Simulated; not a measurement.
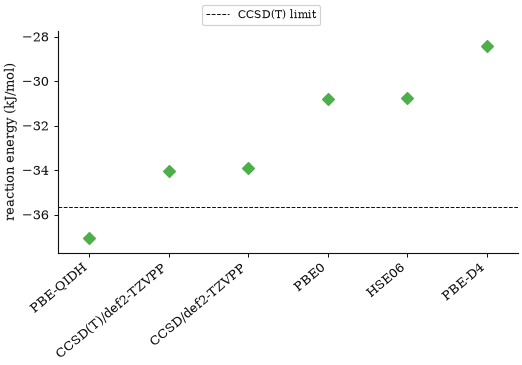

Electronic reaction energy of CH₅NTe (NC[TeH]) + SnSiH₃Cl₃ (Cl[Si](Cl)(Cl)[SnH3]) → SiHTeCl₃ (Cl[Si](Cl)(Cl)[TeH]) + CH₇NSn (N[CH2][SnH3]) (SMILES in brackets) at several levels (functionals in def2-TZVPP unless a basis is named), isolated molecules at PBE0-D4 triple-zeta geometries, minima by their frequencies, no zero-point or thermal terms. The line is frozen-core CCSD(T) at the basis limit (MP2 extrapolated from triple and quadruple zeta, plus CCSD(T) less MP2 in a smaller set). PBE-QIDH holds a correlation term that converges slowly with the basis, so part of the distance to the limit is basis error. No dispersion term is added to PBE-QIDH, PBE0 and HSE06. The distance of CCSD(T)/def2-TZVPP and CCSD/def2-TZVPP to the limit includes basis error. Core potentials past Kr.

Question: What do zero-point energy and temperature add?

Answer: Zero-point change −0.5 kJ/mol; at 298.15 K and 1 bar the CCSD(T) limit plus thermal terms gives an enthalpy of reaction of −36.8 and a free energy of −36.8 kJ/mol (harmonic PBE0-D4 modes, ideal gas).

Question: Which level comes closest to the line (CCSD(T) limit), and which misses most?

Answer: Closest PBE-QIDH (−37.0 kJ/mol), against −35.7 kJ/mol; farthest PBE-D4 (−28.4 kJ/mol).

Note: outer-core shells are correlated without core-valence functions, which makes the correlated values less sure; spin-orbit coupling is left out, and with Sn and Te it can shift these values.
